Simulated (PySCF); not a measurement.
Run report: C₃H₁₂Si₃, NMR shielding calculation

C₃H₁₂Si₃, computed with GIAO mPW1PW91/6-311G** NMR shielding, non-relativistic, gas phase (PySCF 2.14.0).

Some settings of this run were made unusual or wrong on purpose. The geometry comes from this level: GFN2-xTB, altered.

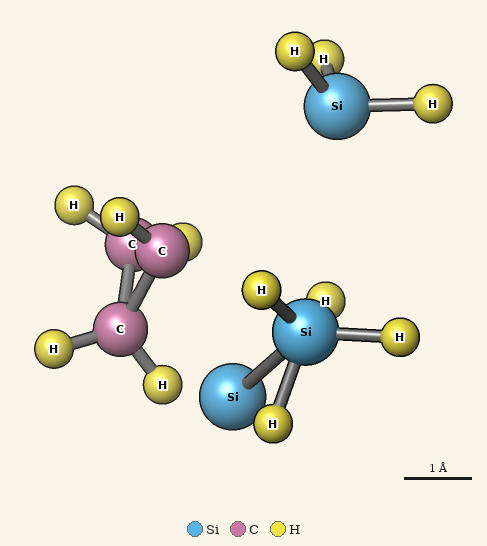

*The input geometry (ball-and-stick view, seen at a tilt). Sticks are drawn by distance; a stretched bond gets none, so the picture shows separate pieces.*

Bond lengths as drawn: C–C 1.49 to 1.50 Å, C–H 1.08 to 1.09 Å, H–Si 1.47 Å and Si–Si 2.42 Å.

## What the run reported

| quantity | value |
| --- | --- |
| outcome | converged |
| total energy | −989.648201 hartree |
| HOMO | −5.33 eV |
| LUMO | −4.08 eV |
| dipole moment | 2.88 D |
| isotropic shielding, Si | 277.2 to 641.7 ppm |
| isotropic shielding, C | 0.5 to 192.9 ppm |
| isotropic shielding, H | −6.7 to 35.3 ppm |
| hardware | 1 CPU thread, shared host |
| wall time | 53 s |
| peak memory | 0.82 GiB |

Some settings of this run were drawn to be unusual or wrong. It converged; results that depend on the unusual settings are not reference values.

## Input
```
{"job": {"kind": "nmr", "xc": "mPW1PW91", "basis": "6-311G**", "pop": false, "scf": {"max_cycle": 96}}, "charge": 0, "multiplicity": 1}
Si     1.230481     2.303168     0.300884
Si    -0.249309    -1.778194    -1.359444
Si     2.079574    -1.409226    -0.816397
C     -0.882770    -0.393232     0.600937
C     -2.284803     0.125423     0.462540
C     -1.965441    -1.270777     0.042378
H      1.836793     2.163775     1.628774
H      0.194857     3.331592     0.434415
H      2.266562     2.873207    -0.565112
H     -0.196372     0.493719    -1.823261
H      3.144276    -0.967837    -1.722072
H      2.737297    -1.760780     0.446312
H      1.565455    -2.666058    -1.368334
H     -0.580385    -0.629301     1.616212
H     -2.876032     0.274036     1.354678
H     -2.483829     0.854035    -0.309604
H     -2.336446    -2.088281     0.643909
H     -1.948563    -1.489631    -1.015300
```

The first line tells a small driver script what to run in PySCF; the rest is the geometry in Å.

Launch command:
```bash
OMP_NUM_THREADS=1 python <driver script> task.json out
```

## Log
```
final grid: 133872 points
cycle   1  E = -989.5178606963  dE =  3.516e-01  |g| = 5.424e-01  |ddm| = 3.360e+00
cycle   2  E = -988.8969326719  dE =  6.209e-01  |g| = 1.326e+00  |ddm| = 2.421e+00
cycle   3  E = -989.6321261055  dE = -7.352e-01  |g| = 1.913e-01  |ddm| = 1.853e+00
cycle   4  E = -989.5916783574  dE =  4.045e-02  |g| = 3.440e-01  |ddm| = 8.426e-01
cycle   5  E = -989.6459839973  dE = -5.431e-02  |g| = 7.015e-02  |ddm| = 6.045e-01
cycle   6  E = -989.6436935582  dE =  2.290e-03  |g| = 9.270e-02  |ddm| = 2.868e-01
cycle   7  E = -989.6475540176  dE = -3.860e-03  |g| = 3.554e-02  |ddm| = 1.125e-01
cycle   8  E = -989.6481384362  dE = -5.844e-04  |g| = 1.144e-02  |ddm| = 4.401e-02
cycle   9  E = -989.6481966934  dE = -5.826e-05  |g| = 1.981e-03  |ddm| = 1.622e-02
cycle  10  E = -989.6481994678  dE = -2.774e-06  |g| = 8.874e-04  |ddm| = 6.634e-03
cycle  11  E = -989.6482001286  dE = -6.608e-07  |g| = 5.154e-04  |ddm| = 3.040e-03
cycle  12  E = -989.6482005583  dE = -4.297e-07  |g| = 2.603e-04  |ddm| = 3.670e-03
cycle  13  E = -989.6482006388  dE = -8.049e-08  |g| = 8.154e-05  |ddm| = 1.961e-03
cycle  14  E = -989.6482006434  dE = -4.580e-09  |g| = 4.112e-05  |ddm| = 4.188e-04
cycle  15  E = -989.6482006442  dE = -8.783e-10  |g| = 1.932e-05  |ddm| = 9.905e-05
converged SCF energy = -989.6482006442

GIAO shielding tensors (ppm)
atom      isotropic    diamagn.    paramagn.     s11        s22        s33       span
  0 Si     277.236     879.557    -602.321    159.782    206.084    465.842    306.060
  1 Si     354.981     875.309    -520.328   -882.825    482.488   1465.281   2348.106
  2 Si     641.707     881.006    -239.299    132.970    342.180   1449.971   1317.001
  3 C        0.452     244.182    -243.729   -309.768     93.500    217.625    527.393
  4 C      192.865     252.610     -59.746    130.589    161.249    286.756    156.167
  5 C       40.698     260.319    -219.621   -257.866    153.638    226.321    484.188
  6 H       28.458      30.155      -1.698     24.520     26.918     33.935      9.415
  7 H       26.577      29.837      -3.260     23.581     26.956     29.195      5.614
  8 H       28.705      29.812      -1.107     25.315     29.297     31.504      6.189
  9 H       -6.720      23.600     -30.320    -56.079     12.490     23.427     79.506
 10 H       32.593      30.239       2.354     21.145     26.992     49.641     28.496
 11 H       26.661      30.119      -3.459     18.839     25.014     36.129     17.290
 12 H       13.613      28.802     -15.189    -10.486     24.281     27.045     37.531
 13 H       20.661      31.210     -10.549     -8.005     25.655     44.332     52.338
 14 H       35.311      31.028       4.284     25.215     37.187     43.532     18.317
 15 H       27.468      31.554      -4.087     15.421     29.902     37.080     21.659
 16 H       29.228      31.662      -2.434     18.661     28.463     40.560     21.900
 17 H       19.358      31.570     -12.212    -14.391     34.175     38.289     52.681
```

Hardware used: one thread of Arm Neoverse V1. The machine was shared with other jobs.
